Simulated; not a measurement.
## Molecular dynamics, with input and output: TaH$_{2}$SClF$_{4}$ (part 1 of 3)

System: TaH$_{2}$SClF$_{4}$.
Method: RKS B3LYP/def2-SVP.

It belongs to a series of runs on one base structure; here: dynamics from the highest image of the converged band. Figures and captions count atoms from 1; the log counts them from 0 in places.

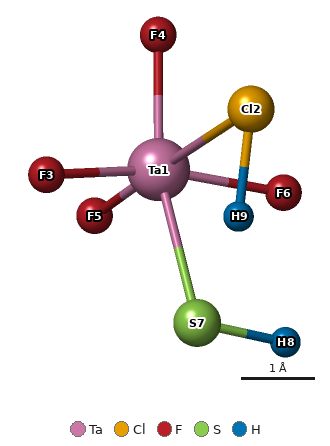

**Figure 1.** The structure as given in the input (ball-and-stick view, seen at a tilt; atoms are numbered from 1 in the order of the input). Sticks mark near contacts.

Summary

```json
{"quantity": "outcome", "value": "finished"}
{"quantity": "mean temperature over the second half", "value": "236 K"}
{"quantity": "trajectory", "value": "200 steps, 100 fs"}
{"quantity": "ensemble", "value": "nve"}
{"quantity": "temperature in the input", "value": "300.0 K"}
{"quantity": "time step", "value": "0.5 fs"}
{"quantity": "potential energy (last step)", "value": "−35803.9393 eV"}
{"quantity": "mean-field energy (last step)", "value": "−35803.9393 eV"}
{"quantity": "largest force (length of the vector) (last step)", "value": "1.037 eV/Å"}
{"quantity": "hardware", "value": "4 threads of Arm Neoverse V2, 24 GiB of memory available, shared host"}
{"quantity": "wall time", "value": "8.6 min (CPU time 33 min)"}
{"quantity": "peak memory", "value": "0.38 GiB"}
```

Notes

So short a trajectory is not equilibrated.

Input file
```yaml
crystal:
  periodic: [false, false, false]
  atoms:
    - { symbol: Ta, position_ang: [0.006261, -0.129886, 0.101156] }
    - { symbol: Cl, position_ang: [2.572487, -0.905864, -0.261492] }
    - { symbol: F, position_ang: [0.689711, 0.940027, 1.491581] }
    - { symbol: F, position_ang: [0.49159, 0.993144, -1.311994] }
    - { symbol: F, position_ang: [-1.755616, 0.368824, 0.412258] }
    - { symbol: F, position_ang: [-0.479386, -1.608028, -0.966109] }
    - { symbol: S, position_ang: [0.507611, -1.947566, 1.86415] }
    - { symbol: H, position_ang: [0.115432, -3.011554, 1.123518] }
    - { symbol: H, position_ang: [1.952611, -1.635897, 0.870331] }
basis:
  gaussian: { orbitals: def2-SVP }
hamiltonian:
  xc: b3lyp
md:
  timestep: 0.5
  n_steps: 200
  ensemble: nve
  temperature: 300.0
  initial_velocities: maxwell_boltzmann
  seed: 10513
```

Launched with:
```bash
dft run input.yaml --threads 4 --pin off --max-ram 5120MiB --backend cpu --events-out ev --progress --plain --runs-dir out
```

Output
```
Engine: dft, aarch64-unknown-linux-gnu
Functional definition: B3LYP
  parameter a0 = 0.2
  parameter ax = 0.72
  parameter ac = 0.81
  exchange = (1 - a0 - ax)*slater_x + ax*b88_x + a0*exact_x
  correlation = (1 - ac)*vwn_rpa_c + ac*lyp_c
1358 factors; integrals over basis functions are off by at most 2.5e-4 eV
mean field evaluation 1: about -35794.8536 eV, gradient 7.2e1 eV
mean field evaluation 2: about -35723.8601 eV, gradient 2.2e2 eV
mean field evaluation 4: about -35803.7543 eV, gradient 6.0e0 eV
mean field evaluation 8: about -35803.9028 eV, gradient 5.8e-1 eV
mean field evaluation 16: about -35803.9036 eV, gradient 3.0e-4 eV
mean field -35803.90356150 eV, -1315.7691871277 hartree, gradient 8.7e-5 eV, S^2 0.000000; 0 other end points of the search recorded, 0 dependent functions left out
the calculation of the forces begins
reference -35803.90387760 eV, -1315.7691987440 hartree; 42, 42 occupied and 92, 92 virtual orbitals, 1358 factors
md step     0: t =     0.00 fs  T =   300.0 K  F+E_penalty+E_count = -35803.90356150 eV  E_kin = 0.271446 eV  conserved = -35803.63211550 eV  (31 SCF iters)
these checks for a lower state are left out or cut short: starts, cluster_reference, orbital_swaps, neighbouring_geometries, increment
1358 factors; integrals over basis functions are off by at most 2.5e-4 eV
mean field -35803.90054063 eV, -1315.7690761129 hartree, gradient 1.5e-5 eV, S^2 0.000000; 0 other end points of the search recorded, 0 dependent functions left out
the calculation of the forces begins
reference -35803.90085670 eV, -1315.7690877282 hartree; 42, 42 occupied and 92, 92 virtual orbitals, 1358 factors
md step     1: t =     0.50 fs  T =   296.7 K  F+E_penalty+E_count = -35803.90054063 eV  E_kin = 0.268488 eV  conserved = -35803.63205294 eV  (33 SCF iters)
[... from here on the SCF iterations and repeated set-up lines of each step are left out, up to the last step ...]
md step     2: t =     1.00 fs  T =   287.7 K  F+E_penalty+E_count = -35803.89225345 eV  E_kin = 0.260318 eV  conserved = -35803.63193546 eV  (33 SCF iters)
md step     3: t =     1.50 fs  T =   274.8 K  F+E_penalty+E_count = -35803.88047286 eV  E_kin = 0.248677 eV  conserved = -35803.63179595 eV  (33 SCF iters)
md step     4: t =     2.00 fs  T =   260.5 K  F+E_penalty+E_count = -35803.86735919 eV  E_kin = 0.235696 eV  conserved = -35803.63166284 eV  (33 SCF iters)
md step     5: t =     2.50 fs  T =   247.0 K  F+E_penalty+E_count = -35803.85500448 eV  E_kin = 0.223448 eV  conserved = -35803.63155695 eV  (33 SCF iters)
md step     6: t =     3.00 fs  T =   236.1 K  F+E_penalty+E_count = -35803.84508933 eV  E_kin = 0.213598 eV  conserved = -35803.63149143 eV  (33 SCF iters)
md step     7: t =     3.50 fs  T =   229.0 K  F+E_penalty+E_count = -35803.83866069 eV  E_kin = 0.207188 eV  conserved = -35803.63147292 eV  (33 SCF iters)
md step     8: t =     4.00 fs  T =   226.0 K  F+E_penalty+E_count = -35803.83601599 eV  E_kin = 0.204513 eV  conserved = -35803.63150303 eV  (33 SCF iters)
md step     9: t =     4.50 fs  T =   226.7 K  F+E_penalty+E_count = -35803.83667741 eV  E_kin = 0.205099 eV  conserved = -35803.63157830 eV  (33 SCF iters)
md step    10: t =     5.00 fs  T =   229.6 K  F+E_penalty+E_count = -35803.83945311 eV  E_kin = 0.207764 eV  conserved = -35803.63168935 eV  (33 SCF iters)
md step    11: t =     5.50 fs  T =   232.9 K  F+E_penalty+E_count = -35803.84259665 eV  E_kin = 0.210777 eV  conserved = -35803.63182001 eV  (33 SCF iters)
md step    12: t =     6.00 fs  T =   234.4 K  F+E_penalty+E_count = -35803.84408057 eV  E_kin = 0.212135 eV  conserved = -35803.63194574 eV  (33 SCF iters)
md step    13: t =     6.50 fs  T =   232.0 K  F+E_penalty+E_count = -35803.84199506 eV  E_kin = 0.209960 eV  conserved = -35803.63203531 eV  (33 SCF iters)
md step    14: t =     7.00 fs  T =   224.3 K  F+E_penalty+E_count = -35803.83504227 eV  E_kin = 0.202986 eV  conserved = -35803.63205642 eV  (34 SCF iters)
md step    15: t =     7.50 fs  T =   211.1 K  F+E_penalty+E_count = -35803.82303052 eV  E_kin = 0.191044 eV  conserved = -35803.63198676 eV  (35 SCF iters)
md step    16: t =     8.00 fs  T =   193.8 K  F+E_penalty+E_count = -35803.80719260 eV  E_kin = 0.175364 eV  conserved = -35803.63182833 eV  (34 SCF iters)
md step    17: t =     8.50 fs  T =   175.2 K  F+E_penalty+E_count = -35803.79011397 eV  E_kin = 0.158496 eV  conserved = -35803.63161831 eV  (34 SCF iters)
md step    18: t =     9.00 fs  T =   158.8 K  F+E_penalty+E_count = -35803.77513218 eV  E_kin = 0.143709 eV  conserved = -35803.63142361 eV  (32 SCF iters)
md step    19: t =     9.50 fs  T =   148.1 K  F+E_penalty+E_count = -35803.76530112 eV  E_kin = 0.133985 eV  conserved = -35803.63131630 eV  (33 SCF iters)
md step    20: t =    10.00 fs  T =   144.7 K  F+E_penalty+E_count = -35803.76229676 eV  E_kin = 0.130958 eV  conserved = -35803.63133830 eV  (33 SCF iters)
md step    21: t =    10.50 fs  T =   148.4 K  F+E_penalty+E_count = -35803.76577995 eV  E_kin = 0.134300 eV  conserved = -35803.63147956 eV  (35 SCF iters)
md step    22: t =    11.00 fs  T =   156.8 K  F+E_penalty+E_count = -35803.77354608 eV  E_kin = 0.141862 eV  conserved = -35803.63168365 eV  (35 SCF iters)
md step    23: t =    11.50 fs  T =   166.3 K  F+E_penalty+E_count = -35803.78238002 eV  E_kin = 0.150503 eV  conserved = -35803.63187682 eV  (34 SCF iters)
md step    24: t =    12.00 fs  T =   173.7 K  F+E_penalty+E_count = -35803.78918222 eV  E_kin = 0.157181 eV  conserved = -35803.63200163 eV  (35 SCF iters)
md step    25: t =    12.50 fs  T =   176.6 K  F+E_penalty+E_count = -35803.79186972 eV  E_kin = 0.159835 eV  conserved = -35803.63203424 eV  (34 SCF iters)
md step    26: t =    13.00 fs  T =   174.4 K  F+E_penalty+E_count = -35803.78977710 eV  E_kin = 0.157794 eV  conserved = -35803.63198327 eV  (34 SCF iters)
md step    27: t =    13.50 fs  T =   167.6 K  F+E_penalty+E_count = -35803.78356288 eV  E_kin = 0.151687 eV  conserved = -35803.63187607 eV  (34 SCF iters)
md step    28: t =    14.00 fs  T =   158.1 K  F+E_penalty+E_count = -35803.77480642 eV  E_kin = 0.143061 eV  conserved = -35803.63174536 eV  (35 SCF iters)
md step    29: t =    14.50 fs  T =   148.0 K  F+E_penalty+E_count = -35803.76550268 eV  E_kin = 0.133883 eV  conserved = -35803.63162003 eV  (35 SCF iters)
md step    30: t =    15.00 fs  T =   139.3 K  F+E_penalty+E_count = -35803.75760168 eV  E_kin = 0.126081 eV  conserved = -35803.63152117 eV  (34 SCF iters)
md step    31: t =    15.50 fs  T =   133.9 K  F+E_penalty+E_count = -35803.75266070 eV  E_kin = 0.121199 eV  conserved = -35803.63146211 eV  (34 SCF iters)
md step    32: t =    16.00 fs  T =   132.8 K  F+E_penalty+E_count = -35803.75161861 eV  E_kin = 0.120169 eV  conserved = -35803.63144927 eV  (34 SCF iters)
md step    33: t =    16.50 fs  T =   136.2 K  F+E_penalty+E_count = -35803.75467962 eV  E_kin = 0.123195 eV  conserved = -35803.63148430 eV  (34 SCF iters)
md step    34: t =    17.00 fs  T =   143.4 K  F+E_penalty+E_count = -35803.76128698 eV  E_kin = 0.129723 eV  conserved = -35803.63156362 eV  (34 SCF iters)
md step    35: t =    17.50 fs  T =   153.1 K  F+E_penalty+E_count = -35803.77018378 eV  E_kin = 0.138506 eV  conserved = -35803.63167822 eV  (34 SCF iters)
md step    36: t =    18.00 fs  T =   163.3 K  F+E_penalty+E_count = -35803.77956761 eV  E_kin = 0.147755 eV  conserved = -35803.63181229 eV  (34 SCF iters)
md step    37: t =    18.50 fs  T =   171.8 K  F+E_penalty+E_count = -35803.78735547 eV  E_kin = 0.155413 eV  conserved = -35803.63194229 eV  (31 SCF iters)
md step    38: t =    19.00 fs  T =   176.3 K  F+E_penalty+E_count = -35803.79156730 eV  E_kin = 0.159529 eV  conserved = -35803.63203800 eV  (35 SCF iters)
md step    39: t =    19.50 fs  T =   175.4 K  F+E_penalty+E_count = -35803.79080276 eV  E_kin = 0.158735 eV  conserved = -35803.63206787 eV  (35 SCF iters)
md step    40: t =    20.00 fs  T =   168.8 K  F+E_penalty+E_count = -35803.78472257 eV  E_kin = 0.152713 eV  conserved = -35803.63200985 eV  (35 SCF iters)
md step    41: t =    20.50 fs  T =   157.5 K  F+E_penalty+E_count = -35803.77436804 eV  E_kin = 0.142504 eV  conserved = -35803.63186397 eV  (35 SCF iters)
md step    42: t =    21.00 fs  T =   144.2 K  F+E_penalty+E_count = -35803.76211823 eV  E_kin = 0.130454 eV  conserved = -35803.63166423 eV  (34 SCF iters)
md step    43: t =    21.50 fs  T =   132.3 K  F+E_penalty+E_count = -35803.75114171 eV  E_kin = 0.119668 eV  conserved = -35803.63147366 eV  (34 SCF iters)
md step    44: t =    22.00 fs  T =   125.0 K  F+E_penalty+E_count = -35803.74441991 eV  E_kin = 0.113058 eV  conserved = -35803.63136211 eV  (34 SCF iters)
md step    45: t =    22.50 fs  T =   124.1 K  F+E_penalty+E_count = -35803.74368640 eV  E_kin = 0.112313 eV  conserved = -35803.63137317 eV  (34 SCF iters)
md step    46: t =    23.00 fs  T =   129.6 K  F+E_penalty+E_count = -35803.74877123 eV  E_kin = 0.117270 eV  conserved = -35803.63150109 eV  (33 SCF iters)
md step    47: t =    23.50 fs  T =   139.2 K  F+E_penalty+E_count = -35803.75768760 eV  E_kin = 0.125994 eV  conserved = -35803.63169403 eV  (34 SCF iters)
md step    48: t =    24.00 fs  T =   149.8 K  F+E_penalty+E_count = -35803.76741279 eV  E_kin = 0.135531 eV  conserved = -35803.63188131 eV  (34 SCF iters)
md step    49: t =    24.50 fs  T =   158.0 K  F+E_penalty+E_count = -35803.77496441 eV  E_kin = 0.142959 eV  conserved = -35803.63200566 eV  (33 SCF iters)
md step    50: t =    25.00 fs  T =   161.6 K  F+E_penalty+E_count = -35803.77829379 eV  E_kin = 0.146252 eV  conserved = -35803.63204183 eV  (34 SCF iters)
md step    51: t =    25.50 fs  T =   159.9 K  F+E_penalty+E_count = -35803.77670946 eV  E_kin = 0.144714 eV  conserved = -35803.63199592 eV  (33 SCF iters)
md step    52: t =    26.00 fs  T =   153.5 K  F+E_penalty+E_count = -35803.77081784 eV  E_kin = 0.138925 eV  conserved = -35803.63189307 eV  (33 SCF iters)
md step    53: t =    26.50 fs  T =   144.1 K  F+E_penalty+E_count = -35803.76214919 eV  E_kin = 0.130384 eV  conserved = -35803.63176550 eV  (33 SCF iters)
md step    54: t =    27.00 fs  T =   133.8 K  F+E_penalty+E_count = -35803.75266648 eV  E_kin = 0.121025 eV  conserved = -35803.63164172 eV  (33 SCF iters)
md step    55: t =    27.50 fs  T =   124.6 K  F+E_penalty+E_count = -35803.74431043 eV  E_kin = 0.112767 eV  conserved = -35803.63154302 eV  (33 SCF iters)
md step    56: t =    28.00 fs  T =   118.4 K  F+E_penalty+E_count = -35803.73864960 eV  E_kin = 0.107167 eV  conserved = -35803.63148302 eV  (33 SCF iters)
md step    57: t =    28.50 fs  T =   116.2 K  F+E_penalty+E_count = -35803.73665073 eV  E_kin = 0.105182 eV  conserved = -35803.63146871 eV  (33 SCF iters)
md step    58: t =    29.00 fs  T =   118.3 K  F+E_penalty+E_count = -35803.73855680 eV  E_kin = 0.107055 eV  conserved = -35803.63150166 eV  (33 SCF iters)
md step    59: t =    29.50 fs  T =   124.1 K  F+E_penalty+E_count = -35803.74385708 eV  E_kin = 0.112278 eV  conserved = -35803.63157875 eV  (33 SCF iters)
md step    60: t =    30.00 fs  T =   132.2 K  F+E_penalty+E_count = -35803.75134181 eV  E_kin = 0.119650 eV  conserved = -35803.63169167 eV  (33 SCF iters)
md step    61: t =    30.50 fs  T =   140.8 K  F+E_penalty+E_count = -35803.75924804 eV  E_kin = 0.127423 eV  conserved = -35803.63182481 eV  (33 SCF iters)
md step    62: t =    31.00 fs  T =   147.6 K  F+E_penalty+E_count = -35803.76551563 eV  E_kin = 0.133560 eV  conserved = -35803.63195534 eV  (33 SCF iters)
md step    63: t =    31.50 fs  T =   150.4 K  F+E_penalty+E_count = -35803.76816040 eV  E_kin = 0.136107 eV  conserved = -35803.63205356 eV  (33 SCF iters)
md step    64: t =    32.00 fs  T =   147.7 K  F+E_penalty+E_count = -35803.76574660 eV  E_kin = 0.133659 eV  conserved = -35803.63208733 eV  (34 SCF iters)
md step    65: t =    32.50 fs  T =   139.1 K  F+E_penalty+E_count = -35803.75787945 eV  E_kin = 0.125847 eV  conserved = -35803.63203239 eV  (33 SCF iters)
md step    66: t =    33.00 fs  T =   125.6 K  F+E_penalty+E_count = -35803.74555898 eV  E_kin = 0.113673 eV  conserved = -35803.63188561 eV  (33 SCF iters)
md step    67: t =    33.50 fs  T =   110.0 K  F+E_penalty+E_count = -35803.73118975 eV  E_kin = 0.099512 eV  conserved = -35803.63167738 eV  (34 SCF iters)
md step    68: t =    34.00 fs  T =    95.7 K  F+E_penalty+E_count = -35803.71808387 eV  E_kin = 0.086614 eV  conserved = -35803.63146978 eV  (34 SCF iters)
md step    69: t =    34.50 fs  T =    86.4 K  F+E_penalty+E_count = -35803.70949475 eV  E_kin = 0.078158 eV  conserved = -35803.63133631 eV  (33 SCF iters)
md step    70: t =    35.00 fs  T =    84.2 K  F+E_penalty+E_count = -35803.70749775 eV  E_kin = 0.076169 eV  conserved = -35803.63132836 eV  (33 SCF iters)
md step    71: t =    35.50 fs  T =    89.3 K  F+E_penalty+E_count = -35803.71221571 eV  E_kin = 0.080767 eV  conserved = -35803.63144839 eV  (34 SCF iters)
md step    72: t =    36.00 fs  T =    99.6 K  F+E_penalty+E_count = -35803.72178166 eV  E_kin = 0.090133 eV  conserved = -35803.63164870 eV  (35 SCF iters)
md step    73: t =    36.50 fs  T =   111.8 K  F+E_penalty+E_count = -35803.73305701 eV  E_kin = 0.101200 eV  conserved = -35803.63185670 eV  (34 SCF iters)
md step    74: t =    37.00 fs  T =   122.4 K  F+E_penalty+E_count = -35803.74273652 eV  E_kin = 0.110728 eV  conserved = -35803.63200849 eV  (34 SCF iters)
md step    75: t =    37.50 fs  T =   128.5 K  F+E_penalty+E_count = -35803.74834014 eV  E_kin = 0.116269 eV  conserved = -35803.63207079 eV  (35 SCF iters)
md step    76: t =    38.00 fs  T =   129.0 K  F+E_penalty+E_count = -35803.74875491 eV  E_kin = 0.116711 eV  conserved = -35803.63204404 eV  (33 SCF iters)
md step    77: t =    38.50 fs  T =   124.1 K  F+E_penalty+E_count = -35803.74426738 eV  E_kin = 0.112317 eV  conserved = -35803.63195082 eV  (35 SCF iters)
md step    78: t =    39.00 fs  T =   115.4 K  F+E_penalty+E_count = -35803.73623738 eV  E_kin = 0.104415 eV  conserved = -35803.63182268 eV  (34 SCF iters)
md step    79: t =    39.50 fs  T =   104.9 K  F+E_penalty+E_count = -35803.72661636 eV  E_kin = 0.094927 eV  conserved = -35803.63168940 eV  (35 SCF iters)
md step    80: t =    40.00 fs  T =    94.9 K  F+E_penalty+E_count = -35803.71747428 eV  E_kin = 0.085900 eV  conserved = -35803.63157455 eV  (34 SCF iters)
md step    81: t =    40.50 fs  T =    87.4 K  F+E_penalty+E_count = -35803.71061756 eV  E_kin = 0.079124 eV  conserved = -35803.63149387 eV  (34 SCF iters)
md step    82: t =    41.00 fs  T =    83.8 K  F+E_penalty+E_count = -35803.70732401 eV  E_kin = 0.075867 eV  conserved = -35803.63145664 eV  (34 SCF iters)
md step    83: t =    41.50 fs  T =    84.8 K  F+E_penalty+E_count = -35803.70818463 eV  E_kin = 0.076718 eV  conserved = -35803.63146636 eV  (33 SCF iters)
md step    84: t =    42.00 fs  T =    90.1 K  F+E_penalty+E_count = -35803.71304058 eV  E_kin = 0.081518 eV  conserved = -35803.63152246 eV  (33 SCF iters)
md step    85: t =    42.50 fs  T =    98.8 K  F+E_penalty+E_count = -35803.72100407 eV  E_kin = 0.089386 eV  conserved = -35803.63161775 eV  (35 SCF iters)
md step    86: t =    43.00 fs  T =   109.2 K  F+E_penalty+E_count = -35803.73057773 eV  E_kin = 0.098839 eV  conserved = -35803.63173880 eV  (34 SCF iters)
md step    87: t =    43.50 fs  T =   119.4 K  F+E_penalty+E_count = -35803.73988320 eV  E_kin = 0.108019 eV  conserved = -35803.63186399 eV  (35 SCF iters)
md step    88: t =    44.00 fs  T =   127.2 K  F+E_penalty+E_count = -35803.74701482 eV  E_kin = 0.115050 eV  conserved = -35803.63196437 eV  (35 SCF iters)
md step    89: t =    44.50 fs  T =   131.0 K  F+E_penalty+E_count = -35803.75050060 eV  E_kin = 0.118493 eV  conserved = -35803.63200781 eV  (35 SCF iters)
md step    90: t =    45.00 fs  T =   130.2 K  F+E_penalty+E_count = -35803.74979477 eV  E_kin = 0.117826 eV  conserved = -35803.63196914 eV  (35 SCF iters)
md step    91: t =    45.50 fs  T =   125.8 K  F+E_penalty+E_count = -35803.74564520 eV  E_kin = 0.113802 eV  conserved = -35803.63184354 eV  (35 SCF iters)
md step    92: t =    46.00 fs  T =   119.9 K  F+E_penalty+E_count = -35803.74012882 eV  E_kin = 0.108470 eV  conserved = -35803.63165927 eV  (33 SCF iters)
md step    93: t =    46.50 fs  T =   115.7 K  F+E_penalty+E_count = -35803.73618655 eV  E_kin = 0.104710 eV  conserved = -35803.63147635 eV  (33 SCF iters)
md step    94: t =    47.00 fs  T =   116.4 K  F+E_penalty+E_count = -35803.73668719 eV  E_kin = 0.105320 eV  conserved = -35803.63136686 eV  (34 SCF iters)
md step    95: t =    47.50 fs  T =   123.7 K  F+E_penalty+E_count = -35803.74333019 eV  E_kin = 0.111948 eV  conserved = -35803.63138231 eV  (34 SCF iters)
md step    96: t =    48.00 fs  T =   137.4 K  F+E_penalty+E_count = -35803.75588103 eV  E_kin = 0.124357 eV  conserved = -35803.63152382 eV  (31 SCF iters)
md step    97: t =    48.50 fs  T =   155.2 K  F+E_penalty+E_count = -35803.77214684 eV  E_kin = 0.140404 eV  conserved = -35803.63174313 eV  (33 SCF iters)
md step    98: t =    49.00 fs  T =   173.2 K  F+E_penalty+E_count = -35803.78870848 eV  E_kin = 0.156742 eV  conserved = -35803.63196643 eV  (34 SCF iters)
md step    99: t =    49.50 fs  T =   187.8 K  F+E_penalty+E_count = -35803.80204902 eV  E_kin = 0.169921 eV  conserved = -35803.63212782 eV  (33 SCF iters)
md step   100: t =    50.00 fs  T =   196.0 K  F+E_penalty+E_count = -35803.80957652 eV  E_kin = 0.177385 eV  conserved = -35803.63219177 eV  (33 SCF iters)
md step   101: t =    50.50 fs  T =   196.8 K  F+E_penalty+E_count = -35803.81019892 eV  E_kin = 0.178042 eV  conserved = -35803.63215664 eV  (34 SCF iters)
```
